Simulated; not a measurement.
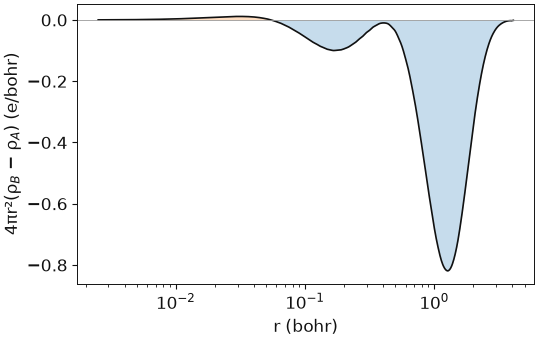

Two charge states of calcium were computed: Ca³⁺ in [Ne] 3s2 3p5 (high spin); Ca⁴⁺ in [Ne] 3s2 3p4 (high spin). Theory: non-relativistic Kohn-Sham, PBE, spin-polarised, spherical densities, point nucleus (computed with the in-house radial solver).

The plot shows the radial density of run B less that of run A; on the logarithmic r axis, areas aren't charges.

> Assign A and B and describe the change of the density.

A is Ca³⁺ in [Ne] 3s2 3p5 (high spin); B is Ca⁴⁺ in [Ne] 3s2 3p4 (high spin). B holds hardly more charge than A anywhere and 1.0 electrons fewer where it is negative (most at r = 1.3 bohr), a net change of −1. The energy of B less that of A is 67.2 eV.

Run times: of two timed runs behind this, the shorter took 0.08 s of wall time and the longer 0.09 s, on one thread (processor not recorded).
